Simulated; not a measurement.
**NiBr3: one candidate structure**

Where does NiBr3 go from the start given, AlF3 type (R-3c, No. 167)?

Computed with an electronic-structure code (DFT PBE, scalar-relativistic, plane waves, PAW, unless a step's input says otherwise).

1 further run of the same task is left out (it didn't finish).

### 1 The system as given

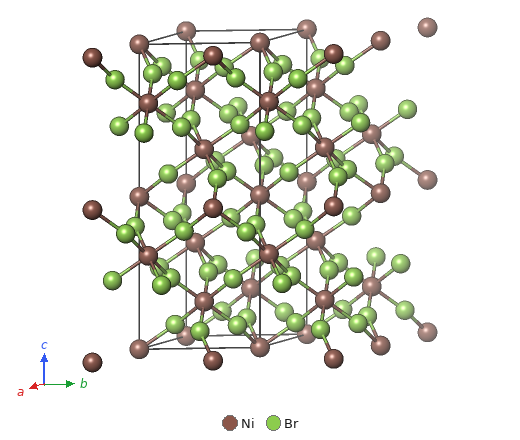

The starting structure, seen slightly off an axis (nickel brown, bromine green). 2×2×1 cells are drawn. Atoms on the faces are drawn again on the opposite ones. The cell drawn here is the conventional one.

Structure file:

```xyz
8
Lattice="3.3326 1.9241 5.6083 -3.3326 1.9241 5.6083 0.0000 -3.8481 5.6083" Properties=species:S:1:pos:R:3 pbc="T T T"
Ni    0.0000    0.0000    8.4125
Ni    0.0000    0.0000    0.0000
Br   -0.4832   -1.9241    7.0104
Br    1.9079    0.5435    7.0104
Br   -1.4247    1.3805    7.0104
Br    0.4832    1.9241    9.8146
Br   -1.9079   -0.5435    9.8146
Br    1.4247   -1.3805    9.8146
```

### 2 Quick check of gap, pressure and forces

input.yaml reads:

```yaml
crystal:
  lattice:
    - [3.3325793257, 1.9240655707, 5.6083438617]
    - [-3.3325793257, 1.9240655707, 5.6083438617]
    - [0.0, -3.8481311415, 5.6083438617]
  atoms:
    - { symbol: Ni, position: [0.5, 0.5, 0.5], spin: 2.0 }
    - { symbol: Ni, position: [0.0, 0.0, 0.0], spin: 2.0 }
    - { symbol: Br, position: [0.1775, 0.3225, 0.75] }
    - { symbol: Br, position: [0.75, 0.1775, 0.3225] }
    - { symbol: Br, position: [0.3225, 0.75, 0.1775] }
    - { symbol: Br, position: [0.8225, 0.6775, 0.25] }
    - { symbol: Br, position: [0.25, 0.8225, 0.6775] }
    - { symbol: Br, position: [0.6775, 0.25, 0.8225] }
basis:
  ecutwfc: 420
kpoints:
  mp_grid: { grid: [3, 3, 3] }
hamiltonian:
  xc: pbe
scf:
  occupations: { method: gaussian, width: 0.1 }
  lower_state_search: "off"
output:
  forces: true
  stress: true
  eigenvalues: true
  populations: true
magnetization:
  spin_polarized: true
```

Run with:

```sh
dft run input.yaml --threads 1 --pin off --max-ram 2560MiB --backend cpu --events-out ev --progress --plain --runs-dir out
```

Standard output, cut to the lines that bear on the results:

```text
Warning: RAYON_NUM_THREADS=1 ignored (pool sized by the plan → 1); use --threads N
[...]
Pseudopotentials: kind: paw
Pseudopotential: Ni, paw, valence charge 18, recommended cutoff 420 eV (normal), Ni.paw
Pseudopotential: Br, paw, valence charge 7, recommended cutoff 420 eV (normal), Br.paw
Functional definition: PBE
[...]
Crystal: 8 atoms, lattice volume = 215.768 Å³
Basis set: ecut = 420 eV, 4219 PW (Γ), exchange–correlation on 96×96×96 points (8 copies of the dense FFT grid, shifted against one another)
Bands: 50, of which v1, the nominal top of the filled ones, is band 39 counted from 1 (38 counted from 0)
Symmetry: 12 space group operations
Space group: R-3c (ITA 167), of the structure as read, at distance tolerance 6.0e-5 Å
Magnetic group: BNS 167.103 (UNI 1333), of the structure as read, at distance tolerance 6.0e-5 Å
k-points: 6 of 27
[...]
Starting moments: Σ|m| = 4 μB on 2 of 8 sites
[...]
SCF iter   1: F=—  HF=-28387.304083 eV  |F-HF|=—  |Δ(HF+E_count)|=         —  Δρ=1.72e-1 (↑1.82e-2 ↓1.72e-1)  dr2=7.00e1  dr2_m=1.29e1  M=0.727 μB ∫|m|=0.757 μB  β_m=0.30  ethr=3.10e-3  ⟨swp⟩=8.7  Hψ=2958  notcnv=0  defer=9
[...]
spin=Collinear: Kerker preconditioning applied to the charge; magnetization (m = ρ↑ − ρ↓) channel mixes plain (no charge-response kernel on spin).
[...]
SCF converged after 17 iterations
Magnetization: 1.4418 μB (39.7209 up, 38.2791 down)
Absolute magnetization: 1.4655 μB (∫|ρ↑−ρ↓|, with the PAW one-centre terms)
Spin contamination: 0.0648 ħ² per cell (⟨S²⟩ above its minimum at these occupations)
[...]
Free energy (F): -28379.339775 eV
[...]
E sigma→0 (E₀):  -28379.325422 eV
Entropy (-TS):   -0.028706 eV (-3.588 meV/atom)
Fermi energy:    3.600084 eV
[...]
--- Forces (eV/Å), atoms counted from 1 ---
  atom   1  Ni     0.00000000    -0.00000000     0.00000000
  atom   2  Ni     0.00000000    -0.00000000    -0.00000000
  atom   3  Br    -0.41109198     0.00000000     0.00000000
  atom   4  Br     0.20554599    -0.35601610    -0.00000000
  atom   5  Br     0.20554599     0.35601610     0.00000000
  atom   6  Br     0.41109198    -0.00000000     0.00000000
  atom   7  Br    -0.20554599     0.35601610     0.00000000
  atom   8  Br    -0.20554599    -0.35601610    -0.00000000
[...]
--- Stress (GPa, compression-positive) ---
        2.002660       0.000000       0.000000
        0.000000       2.002660       0.000000
        0.000000       0.000000       1.267349
  P = ⅓ Tr σ = 1.7576 GPa (17.576 kbar)
--- Band table (eV; the first three rows and the last of 12) ---
[...]
--- Löwdin populations: 8 sites ---
  site symbol       q [e]    m [muB]
     0     Ni     17.3016     0.4568
     1     Ni     17.3016     0.4568
     2     Br      7.1664     0.0876
     3     Br      7.1664     0.0876
     4     Br      7.1664     0.0876
     5     Br      7.1664     0.0876
     6     Br      7.1664     0.0876
     7     Br      7.1664     0.0876
  spilling = 0.005112 (of n_electrons = 78.000000)
```

Run time: 20 s. Hardware: 1 thread of Arm Neoverse V1, shared host; peak memory 0.52 GiB.

Per atom:

| atom | moment in the atom's sphere (μB) | Löwdin electrons |
| --- | --- | --- |
| Ni1 | 0.48 | 17.30 |
| Ni2 | 0.48 | 17.30 |
| Br3 | 0.05 | 7.17 |
| Br4 | 0.05 | 7.17 |
| Br5 | 0.05 | 7.17 |
| Br6 | 0.05 | 7.17 |
| Br7 | 0.05 | 7.17 |
| Br8 | 0.05 | 7.17 |

The Löwdin counts miss 0.40 of the 78 electrons, which the atomic orbitals do not span, so they are no charges.

From the probe: pressure 1.8 GPa, largest force 0.41 eV/Å, gap on this mesh none (metal). Stress or forces are large, so a loose relaxation on a coarse mesh comes first.

### 3 Coarse relaxation

Edit input.yaml of step 2 so:

```diff
@@ -6,4 +6,4 @@
   atoms:
-    - { symbol: Ni, position: [0.5, 0.5, 0.5], spin: 2.0 }
-    - { symbol: Ni, position: [0.0, 0.0, 0.0], spin: 2.0 }
+    - { symbol: Ni, position: [0.5, 0.5, 0.5], spin: 0.53 }
+    - { symbol: Ni, position: [0.0, 0.0, 0.0], spin: 0.53 }
     - { symbol: Br, position: [0.1775, 0.3225, 0.75] }
@@ -30 +30,6 @@
   spin_polarized: true
+relax:
+  adjacent_minimum: "off"
+  f_tol: 0.04
+  max_steps: 70
+  cell: { stress_tol: 0.4 }
```

Run with:

```sh
dft run input.yaml --threads 1 --pin off --max-ram 2560MiB --backend cpu --events-out ev --progress --plain --runs-dir out
```

Standard output:

```text
Warning: RAYON_NUM_THREADS=1 ignored (pool sized by the plan → 1); use --threads N
Engine: dft, aarch64-unknown-linux-gnu
Pseudopotentials: kind: paw
Pseudopotential: Ni, paw, valence charge 18, recommended cutoff 420 eV (normal), Ni.paw
Pseudopotential: Br, paw, valence charge 7, recommended cutoff 420 eV (normal), Br.paw
Functional definition: PBE
  parameter kappa = 0.804
  parameter beta = 0.06672455060314922
  exchange = pbe_x(kappa = kappa, mu = beta*pi^2/3)
  correlation = pbe_c(beta = beta)
Crystal: 8 atoms, lattice volume = 215.768 Å³
Basis set: ecut = 420 eV, 4219 PW (Γ), exchange–correlation on 96×96×96 points (8 copies of the dense FFT grid, shifted against one another)
Bands: 48, of which v1, the nominal top of the filled ones, is band 39 counted from 1 (38 counted from 0)
Symmetry: 12 space group operations
Space group: R-3c (ITA 167), of the structure as read, at distance tolerance 6.0e-5 Å
Magnetic group: BNS 167.103 (UNI 1333), of the structure as read, at distance tolerance 6.0e-5 Å
k-points: 6 of 27
Non-local potential: Ni, projectors of the file, l = 0: 3, l = 1: 2, l = 2: 3, l = 3: 1
Non-local potential: Br, projectors of the file, l = 0: 2, l = 1: 2, l = 2: 2
PAW form: soft (Blöchl's): semilocal exchange-correlation on the pseudo side does not see the compensation charge
PAW one-centre angular grid: Ni, 590 points (default); XC on 64 Gauss nodes
PAW one-centre angular grid: Br, 110 points (default); XC on 64 Gauss nodes
Initial density: superposition of atomic densities (chi_scale 0.1, normalization cell, long waves kept (reshape's long-wave potential 0.01 eV rms))
Starting moments: Σ|m| = 1.06 μB on 2 of 8 sites
Initial wavefunctions: pseudopotential atomic-orbital guess
Functional: x = pbe(κ = 0.804, μ = 0.2195149727645171), c = pbe(β = 0.06672455060314922)
SCF iter   1: F=—  HF=-28388.984083 eV  |F-HF|=—  |Δ(HF+E_count)|=         —  Δρ=1.14e-1 (↑7.29e-2 ↓1.14e-1)  dr2=7.22e1  dr2_m=8.69e-1  M=0.230 μB ∫|m|=0.243 μB  β_m=0.30  ethr=3.10e-3  ⟨swp⟩=9.6  Hψ=2856  notcnv=0  defer=5
preconditioner: auto → Kerker (q_TF=auto, 2.303 Å⁻¹)  [metal: Δε(μ)=0.010 eV  Ē_g=10.044 eV  σ=0.100 eV  W_gap=0.06  n_scr=58 (ndim 8)  ℏωp=19.9 eV  f_vac=0.115  D(μ)=17.21/eV (n_scr^D=180)]
spin=Collinear: Kerker preconditioning applied to the charge; magnetization (m = ρ↑ − ρ↓) channel mixes plain (no charge-response kernel on spin).
SCF iter   2: F=—  HF=-28381.964028 eV  |F-HF|=—  |Δ(HF+E_count)|=    7.02e0  Δρ=6.58e-2 (↑5.70e-2 ↓6.58e-2)  dr2=1.56e1  dr2_m=6.73e-2  M=1.125 μB ∫|m|=1.128 μB  β_m=1.00  ethr=3.10e-3  ⟨swp⟩=4.2  Hψ=1463  notcnv=0  defer=28
SCF iter   3: F=—  HF=-28380.064398 eV  |F-HF|=—  |Δ(HF+E_count)|=    1.90e0  Δρ=3.36e-2 (↑1.44e-2 ↓3.36e-2)  dr2=6.28e0  dr2_m=3.03e-1  M=0.634 μB ∫|m|=0.648 μB  β_m=0.30  ethr=3.10e-3  ⟨swp⟩=3.4  Hψ=1271  notcnv=0  defer=30
SCF iter   4: F=—  HF=-28387.503689 eV  |F-HF|=—  |Δ(HF+E_count)|=    7.44e0  Δρ=1.23e-1 (↑6.41e-2 ↓1.23e-1)  dr2=7.01e1  dr2_m=1.89e0  M=2.272 μB ∫|m|=2.283 μB  β_m=1.00  ethr=3.10e-3  ⟨swp⟩=3.6  Hψ=1177  notcnv=0  defer=26
SCF iter   5: F=—  HF=-28378.841865 eV  |F-HF|=—  |Δ(HF+E_count)|=    8.66e0  Δρ=3.03e-2 (↑3.03e-2 ↓6.72e-3)  dr2=1.21e0  dr2_m=5.70e-1  M=1.660 μB ∫|m|=1.678 μB  β_m=0.30  ethr=3.10e-3  ⟨swp⟩=3.1  Hψ=1186  notcnv=0  defer=32
SCF iter   6: F=—  HF=-28379.084794 eV  |F-HF|=—  |Δ(HF+E_count)|=   2.43e-1  Δρ=2.01e-2 (↑2.01e-2 ↓7.85e-3)  dr2=3.40e-1  dr2_m=3.70e-1  M=1.610 μB ∫|m|=1.628 μB  β_m=0.30  ethr=1.56e-3  ⟨swp⟩=2.0  Hψ=706  notcnv=0  defer=33
SCF iter   7: F=—  HF=-28379.219511 eV  |F-HF|=—  |Δ(HF+E_count)|=   1.35e-1  Δρ=2.24e-2 (↑7.66e-3 ↓2.24e-2)  dr2=4.06e-1  dr2_m=4.34e-1  M=1.373 μB ∫|m|=1.395 μB  β_m=0.30  ethr=4.36e-4  ⟨swp⟩=2.8  Hψ=1066  notcnv=0  defer=34
Mixer restart at iter 7: flushing history
spin-set hold released at iteration 7 (site moments contracting): the magnetisation degrees of freedom join the quasi-Newton model from the next iteration; the mixer history was flushed
SCF iter   8: F=—  HF=-28379.300930 eV  |F-HF|=—  |Δ(HF+E_count)|=   8.14e-2  Δρ=1.29e-2 (↑1.29e-2 ↓2.94e-3)  dr2=3.98e-1  dr2_m=5.59e-2  M=1.618 μB ∫|m|=1.640 μB  β_m=0.28  ethr=4.36e-4  ⟨swp⟩=2.0  Hψ=814  notcnv=0  defer=34
SCF iter   9: F=—  HF=-28379.300553 eV  |F-HF|=—  |Δ(HF+E_count)|=   3.77e-4  Δρ=1.41e-2 (↑4.26e-3 ↓1.41e-2)  dr2=1.86e-1  dr2_m=1.62e-1  M=1.403 μB ∫|m|=1.428 μB  β_m=0.21  ethr=4.36e-4  ⟨swp⟩=2.0  Hψ=851  notcnv=0  defer=34
SCF iter  10: F=—  HF=-28379.323298 eV  |F-HF|=—  |Δ(HF+E_count)|=   2.27e-2  Δρ=6.42e-3 (↑3.27e-3 ↓6.42e-3)  dr2=2.25e-2  dr2_m=4.59e-2  M=1.453 μB ∫|m|=1.478 μB  β_m=0.44  ethr=2.38e-4  ⟨swp⟩=2.0  Hψ=616  notcnv=0  defer=32
SCF iter  11: F=—  HF=-28379.338783 eV  |F-HF|=—  |Δ(HF+E_count)|=   1.55e-2  Δρ=1.46e-3 (↑4.63e-4 ↓1.46e-3)  dr2=3.42e-3  dr2_m=1.76e-3  M=1.456 μB ∫|m|=1.484 μB  β_m=0.63  ethr=2.89e-5  ⟨swp⟩=2.0  Hψ=594  notcnv=0  defer=32
SCF iter  12: F=—  HF=-28379.339612 eV  |F-HF|=—  |Δ(HF+E_count)|=   8.29e-4  Δρ=4.61e-4 (↑4.61e-4 ↓4.41e-4)  dr2=1.45e-3  dr2_m=8.90e-7  M=1.463 μB ∫|m|=1.491 μB  β_m=0.81  ethr=4.39e-6  ⟨swp⟩=2.4  Hψ=843  notcnv=0  defer=32
SCF iter  13: F=—  HF=-28379.339828 eV  |F-HF|=—  |Δ(HF+E_count)|=   2.15e-4  Δρ=1.69e-4 (↑4.60e-5 ↓1.69e-4)  dr2=1.20e-4  dr2_m=1.50e-5  M=1.445 μB ∫|m|=1.473 μB  β_m=0.91  ethr=1.86e-6  ⟨swp⟩=1.9  Hψ=668  notcnv=0  defer=32
SCF iter  14: F=—  HF=-28379.339888 eV  |F-HF|=—  |Δ(HF+E_count)|=   5.98e-5  Δρ=1.74e-4 (↑5.95e-5 ↓1.74e-4)  dr2=1.10e-4  dr2_m=7.18e-6  M=1.441 μB ∫|m|=1.469 μB  β_m=0.87  ethr=1.54e-7  ⟨swp⟩=1.9  Hψ=641  notcnv=0  defer=32
SCF iter  15: F=—  HF=-28379.339887 eV  |F-HF|=—  |Δ(HF+E_count)|=   5.61e-7  Δρ=2.32e-5 (↑6.12e-6 ↓2.32e-5)  dr2=1.71e-6  dr2_m=2.42e-7  M=1.442 μB ∫|m|=1.469 μB  β_m=0.94  ethr=1.41e-7  ⟨swp⟩=1.9  Hψ=659  notcnv=0  defer=32
SCF iter  16: F=—  HF=-28379.339775 eV  |F-HF|=—  |Δ(HF+E_count)|=   1.12e-4  Δρ=1.12e-5 (↑5.65e-6 ↓1.12e-5)  dr2=1.64e-7  dr2_m=1.13e-7  M=1.442 μB ∫|m|=1.469 μB  β_m=0.97  ethr=2.19e-9  ⟨swp⟩=2.0  Hψ=816  notcnv=0  defer=32
iter 17 did not close the SCF: its close was put off for a magnetic moment that had not settled (scf_convergence_deferred on its scf_iter line)
SCF iter  17: F=-28379.339775 eV  HF=-28379.339775 eV  |F-HF|=1.68e-8  |Δ(HF+E_count)|=   2.29e-7  Δρ=3.62e-6 (↑3.62e-6 ↓2.89e-6)  dr2=3.87e-8  dr2_m=6.57e-9  M=1.442 μB ∫|m|=1.469 μB  β_m=0.91  ethr=1.28e-10  ⟨swp⟩=14.2  Hψ=2760  notcnv=0
SCF iter  18: F=-28379.339775 eV  HF=-28379.339775 eV  |F-HF|=1.76e-8  |Δ(HF+E_count)|=   1.23e-8  Δρ=1.90e-6 (↑1.24e-6 ↓1.90e-6)  dr2=2.26e-8  dr2_m=3.57e-10  M=1.442 μB ∫|m|=1.469 μB  ethr=4.96e-11  ⟨swp⟩=2.2  Hψ=1826  notcnv=0
SCF 1 converged in 18 iterations: F = -28379.339775 eV  dr2 = 2.26e-8
relax step   1: F+E_penalty+E_count = -28379.33977476 eV  Δ(F+E_penalty+E_count) = +0.000e0 eV  max|allowed force component| = 4.111e-1 eV/Å  Δτ_max = 0.0000 Å  P = +1.758 GPa  Ω = 215.768 Å³  (18 SCF iters, dr2 threshold 1.00e-7 eV, accepted)
[... 19 lines left out ...]
relax step   2: F+E_penalty+E_count = -28379.72828798 eV  Δ(F+E_penalty+E_count) = -3.885e-1 eV  max|allowed force component| = 2.151e-1 eV/Å  Δτ_max = 0.1978 Å  P = -0.328 GPa  Ω = 213.724 Å³  energy of the carried Pulay correction = +2.323e-4 eV  (9 SCF iters, dr2 threshold 8.00e-7 eV, accepted)
[... 16 lines left out ...]
relax step   3: F+E_penalty+E_count = -28379.89871817 eV  Δ(F+E_penalty+E_count) = -1.704e-1 eV  max|allowed force component| = 2.699e-3 eV/Å  Δτ_max = 0.1940 Å  P = -0.655 GPa  Ω = 202.503 Å³  energy of the carried Pulay correction = +1.548e-3 eV  (10 SCF iters, dr2 threshold 8.00e-7 eV, accepted)
[... 16 lines left out ...]
relax step   4: F+E_penalty+E_count = -28379.92414785 eV  Δ(F+E_penalty+E_count) = -2.543e-2 eV  max|allowed force component| = 1.299e-2 eV/Å  Δτ_max = 0.0408 Å  P = -0.225 GPa  Ω = 197.786 Å³  energy of the carried Pulay correction = +2.122e-3 eV  (10 SCF iters, dr2 threshold 8.00e-7 eV, accepted)
[... 14 lines left out ...]
relax step   5: F+E_penalty+E_count = -28379.92145324 eV  Δ(F+E_penalty+E_count) = +2.695e-3 eV  max|allowed force component| = 1.306e-2 eV/Å  Δτ_max = 0.0000 Å  P = -0.217 GPa  Ω = 197.786 Å³  stress off target by 3.74e-1 GPa  SCF on the basis re-selected at this cell (its energy is not comparable with the rows above)  (7 SCF iters)
basis re-selected at this cell: Δ(F+E_penalty+E_count) = +2.695e-3 eV, ΔP = +0.009 GPa vs the last step (what re-selecting the basis moved, of the pressure what is left beyond the Pulay correction that the steps carried, after the strain that the cell walked since its last selection, with what the two solves' SCF thresholds leave and, on support functions, any second-order correction that the steps lacked; it is no measure of the basis error at this ecutwfc). The dense FFT grid was sized anew with the basis: this SCF ran on 45×45×45 points, the steps before it on 48×48×48, so part of this shift can come from that change (see relax.cell in the input reference). This SCF's stress stands 3.74e-1 GPa from its target on what of the cell is left free (relax.cell.stress_tol is 4.00e-1 GPa) and its largest allowed force component is 1.31e-2 eV/Å (relax.f_tol is 4.00e-2 eV/Å): within both
SCF converged after 7 iterations
Magnetization: 1.7994 μB (39.8997 up, 38.1003 down)
Absolute magnetization: 1.8665 μB (∫|ρ↑−ρ↓|, with the PAW one-centre terms)
Spin contamination: 0.0732 ħ² per cell (⟨S²⟩ above its minimum at these occupations)
Per-site moments (μB) at R_I (Å): [(0.5925180634530708, 1.0212463521545558), (0.5925180634530705, 1.0212463521545554), (0.07231883549304716, 1.0212463521545565), (0.07231883549304709, 1.0212463521545563), (0.07231883549304698, 1.0212463521545565), (0.07231883549304717, 1.0212463521545554), (0.07231883549304698, 1.0212463521545554), (0.07231883549304693, 1.0212463521545558)]
Free energy (F): -28379.921453 eV
Harris-Foulkes:  -28379.921453 eV  (|F-HF|=4.30e-9)
Internal energy: -28379.897574 eV  (E = F + TS)
E sigma→0 (E₀):  -28379.909514 eV
Entropy (-TS):   -0.023879 eV (-2.985 meV/atom)
Fermi energy:    4.703662 eV
--- Per-component energies (eV) ---
  E_band       = -1094.542455
  E_kinetic    = 1353.054851
  E_local      = -12902.456692  (includes V_loc(G=0)·N_el)
  E_nonlocal   = 1701.004730
  E_hartree    = 5356.226021
  E_xc         = -1747.111652
  E_vxc        = -828.125535  (∫ρ·V_xc dr)
  E_paw        = -16745.864478  (= ΣΔE_a)
  E_vpaw       = -1130.481940  (= ΣTr[D̂ρ^β])
  E_aug_tail   = 0.001090  (compensation charges beyond the density's cutoff)
  E_ewald      = -5394.751442
  E_smearing   = -0.023879  (= −TS)
  E_closure    = 0.000000  (closes the sum)
  Σ components = -28379.921453   (vs F -28379.921453, Δ=0.00e0)
--- Forces (eV/Å), atoms counted from 1 ---
  atom   1  Ni     0.00000000     0.00000000     0.00000000
  atom   2  Ni     0.00000000     0.00000000    -0.00000000
  atom   3  Br    -0.01306186     0.00000000     0.00000000
  atom   4  Br     0.00653093    -0.01131190    -0.00000000
  atom   5  Br     0.00653093     0.01131190     0.00000000
  atom   6  Br     0.01306186     0.00000000    -0.00000000
  atom   7  Br    -0.00653093     0.01131190     0.00000000
  atom   8  Br    -0.00653093    -0.01131190    -0.00000000
  max |Σ_I F_I| component: 1.91e-17 eV/Å
--- Stress (GPa, compression-positive) ---
       -0.138252       0.000000      -0.000000
        0.000000      -0.138252       0.000000
        0.000000       0.000000      -0.373796
  P = ⅓ Tr σ = -0.2168 GPa (-2.168 kbar)
--- Band table (eV; the first three rows and the last of 12) ---
  k-point 0 ↑: bands = ["-99.0028", "-99.0028", "-59.4034", "-59.4034", "-59.4034", "-59.4034", "-59.3607", "-59.3607", "-10.5127", "-9.4178", "-9.4178", "-9.3821", "-9.2789", "-9.2789", "-1.2988", "0.4677", "0.4677", "0.7163", "0.7163", "0.8464", "0.8464", "0.8586", "1.1795", "2.1937", "2.3960", "2.5641", "2.5641", "2.7496", "2.7496", "2.9573", "3.5528", "3.5528", "3.5576", "3.7439", "3.7439", "4.2355", "4.2355", "4.4178", "4.4178", "4.5855", "5.6281", "5.6281", "8.8161", "10.9203", "11.4853", "11.7623", "11.7623", "13.5900"]
[... 3 lines left out ...]
--- Relaxed structure (4 steps of the walk, 4 accepted, 1 SCFs on fresh bases) ---
  F+E_penalty+E_count = -28379.92145324 eV   max|allowed force component| = 1.306e-2 eV/Å   (the final SCF, on the basis selected at the relaxed cell)
  cell:  # Å, volume = 197.7861 Å³
    - [3.1979744199208033, 1.846351392186222, 5.582839185672059]
    - [-3.1979744199208033, 1.846351392186222, 5.582839185672059]
    - [-3.295047143684646e-34, -3.6927027844222167, 5.582839185655598]
  atoms:
    - { symbol: Ni, position: [0.5000000000000002, 0.5000000000000002, 0.5000000000000001] }
    - { symbol: Ni, position: [-1.4221274905459812e-18, -3.810579126223521e-19, 1.8031854031828506e-18] }
    - { symbol: Br, position: [0.11259847682302038, 0.3874015231769798, 0.75] }
    - { symbol: Br, position: [0.7500000000000001, 0.11259847682302038, 0.3874015231769797] }
    - { symbol: Br, position: [0.38740152317697973, 0.75, 0.11259847682302032] }
    - { symbol: Br, position: [0.88740152317698, 0.6125984768230205, 0.25000000000000017] }
    - { symbol: Br, position: [0.25000000000000006, 0.8874015231769798, 0.6125984768230204] }
    - { symbol: Br, position: [0.6125984768230205, 0.2500000000000002, 0.8874015231769797] }
--- Löwdin populations: 8 sites ---
  site symbol       q [e]    m [muB]
     0     Ni     17.2719     0.5632
     1     Ni     17.2719     0.5632
     2     Br      7.1749     0.1130
     3     Br      7.1749     0.1130
     4     Br      7.1749     0.1130
     5     Br      7.1749     0.1130
     6     Br      7.1749     0.1130
     7     Br      7.1749     0.1130
  spilling = 0.005215 (of n_electrons = 78.000000)
```

Run time: 74 s. Hardware: 1 thread of Arm Neoverse V1, shared host; peak memory 0.55 GiB.

The steps of the relaxation:

```
step  E - E(step 1) (eV/cell)  largest force component (eV/Å)  pressure (GPa)  volume (Å³)
   1                   0.0000                          0.4111            1.76       215.77
   2                  -0.3885                          0.2151           -0.33       213.72
   3                  -0.5589                          0.0027           -0.65       202.50
   4                  -0.5844                          0.0130           -0.23       197.79
   5                  -0.5817                          0.0131           -0.22       197.79
```

Step 1 is the start. Step 5 repeats the geometry before it on a plane-wave basis chosen anew for that cell, so its energy need not be comparable with the rows above.

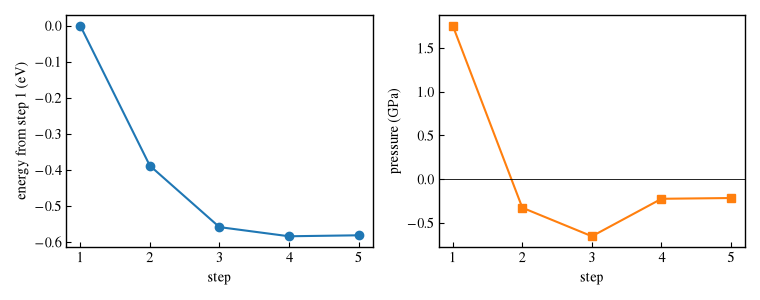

Energy and pressure along the relaxation.

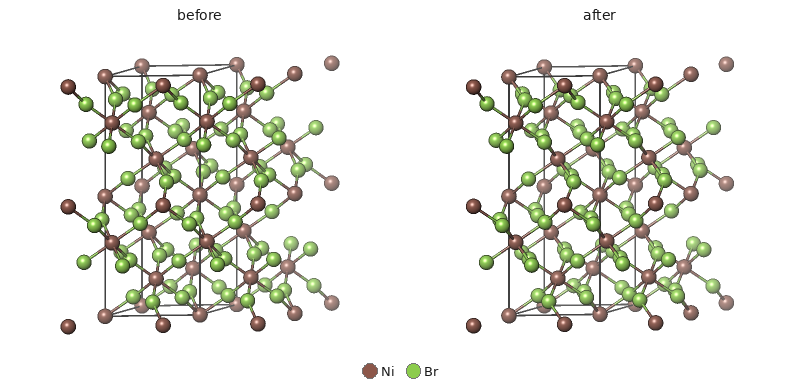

Before and after, at one scale.

Lengths and angles in the start's conventional setting:

|  | before | after | change |
| --- | --- | --- | --- |
| a (Å) | 6.665 | 6.396 | -4.0 % |
| b (Å) | 6.665 | 6.396 | -4.0 % |
| c (Å) | 16.825 | 16.749 | -0.5 % |
| volume (Å³/atom) | 26.97 | 24.72 | -8.3 % |
| shortest distance (Å) | 2.429 | 2.476 | +1.9 % |
| space group (0.01 Å) | R-3c | R-3c | same |

Forces and stress were held to the start's 12 operations: a distortion of lower symmetry was not tested.

By site:

| atom | moment in the atom's sphere (μB) | Löwdin electrons |
| --- | --- | --- |
| Ni1 | 0.59 | 17.27 |
| Ni2 | 0.59 | 17.27 |
| Br3 | 0.07 | 7.17 |
| Br4 | 0.07 | 7.17 |
| Br5 | 0.07 | 7.17 |
| Br6 | 0.07 | 7.17 |
| Br7 | 0.07 | 7.17 |
| Br8 | 0.07 | 7.17 |

The Löwdin counts miss 0.41 of the 78 electrons, which the atomic orbitals do not span, so they are no charges.

(Continued in part 2 of 2.)
